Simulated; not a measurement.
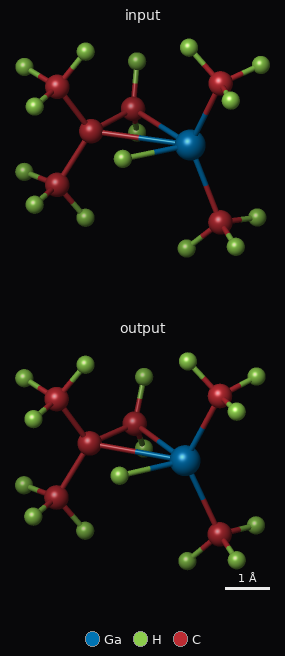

The structure of C₆H₁₅Ga (coarse preliminary run) before (top) and after (bottom) a saddle-point search, at one scale.

The picture is a ball-and-stick view, seen at a tilt.

The reaction that was planned forms Ga1–C5, H2–C6 and breaks Ga1–H2 (atoms numbered from 1 in input order).

The calculation used RKS PBE0-D4/def2-SVP.

Input file:
```yaml
crystal:
  periodic: [false, false, false]
  atoms:
    - {symbol: Ga, position_ang: [-1.013747, -0.640978, -0.352419]}
    - {symbol: H, position_ang: [0.636465, -0.455554, -0.653917]}
    - {symbol: C, position_ang: [-1.148679, -2.399115, 0.529159]}
    - {symbol: C, position_ang: [-1.884847, 0.119542, -1.948910]}
    - {symbol: C, position_ang: [-0.429840, 0.928921, 1.074327]}
    - {symbol: C, position_ang: [0.827294, 0.637230, 0.402545]}
    - {symbol: C, position_ang: [1.880208, -0.088295, 1.206656]}
    - {symbol: C, position_ang: [1.361029, 1.690642, -0.539112]}
    - {symbol: H, position_ang: [-1.092378, -3.219113, -0.202514]}
    - {symbol: H, position_ang: [-0.342124, -2.538524, 1.264039]}
    - {symbol: H, position_ang: [-2.108141, -2.481221, 1.062878]}
    - {symbol: H, position_ang: [-2.965299, 0.232126, -1.768855]}
    - {symbol: H, position_ang: [-1.479128, 1.113554, -2.188718]}
    - {symbol: H, position_ang: [-1.750451, -0.529468, -2.827346]}
    - {symbol: H, position_ang: [-0.903821, 1.887530, 0.843001]}
    - {symbol: H, position_ang: [-0.527815, 0.594572, 2.111468]}
    - {symbol: H, position_ang: [2.309885, 0.622110, 1.933066]}
    - {symbol: H, position_ang: [1.446640, -0.922726, 1.774945]}
    - {symbol: H, position_ang: [2.692061, -0.475161, 0.573752]}
    - {symbol: H, position_ang: [1.753057, 2.526616, 0.064561]}
    - {symbol: H, position_ang: [0.566719, 2.090529, -1.184552]}
    - {symbol: H, position_ang: [2.172813, 1.306683, -1.173955]}
basis:
  gaussian: {orbitals: def2-SVP}
hamiltonian: {xc: pbe0, dispersion: d4}
saddle:
  f_tol: 0.04
  max_steps: 70
  order_check: false
  mode_guess:
    - [-0.7124, 0.6036, 0.8271]
    - [1.1023, 0.8232, 0.5110]
    - [0.0000, 0.0000, 0.0000]
    - [0.0000, 0.0000, 0.0000]
    - [-0.2654, -0.7135, -0.6484]
    - [-0.1246, -0.7134, -0.6896]
    - [0.0000, 0.0000, 0.0000]
    - [0.0000, 0.0000, 0.0000]
    - [0.0000, 0.0000, 0.0000]
    - [0.0000, 0.0000, 0.0000]
    - [0.0000, 0.0000, 0.0000]
    - [0.0000, 0.0000, 0.0000]
    - [0.0000, 0.0000, 0.0000]
    - [0.0000, 0.0000, 0.0000]
    - [0.0000, 0.0000, 0.0000]
    - [0.0000, 0.0000, 0.0000]
    - [0.0000, 0.0000, 0.0000]
    - [0.0000, 0.0000, 0.0000]
    - [0.0000, 0.0000, 0.0000]
    - [0.0000, 0.0000, 0.0000]
    - [0.0000, 0.0000, 0.0000]
    - [0.0000, 0.0000, 0.0000]
```

> Summarise the run.

The search converged after 17 steps with a largest force component of 0.00082 eV/Å and a curvature of −6.13 eV/Å² along the mode that it followed. The largest move after the best rigid fit is that of H2, 0.21 Å. Largest moves by element: H 0.21 Å, Ga 0.17 Å, C 0.09 Å. Near-neighbour distances that change, for instance: Ga1–C5 2.200 → 2.146 Å, C5–C6 1.455 → 1.418 Å, Ga1–C6 2.365 → 2.341 Å, Ga1–H2 1.688 → 1.676 Å. Bond angles that change, for instance: H2–Ga1–C6 40.2° → 47.4°, H2–Ga1–C5 77.2° → 83.9°, H2–Ga1–C3 104.2° → 108.2°. The run took about 500 s of wall time on a shared GPU.

Hardware: one NVIDIA H100 GPU, with 4 threads (processor not recorded). The GPU was shared with other jobs. The program was a development build.
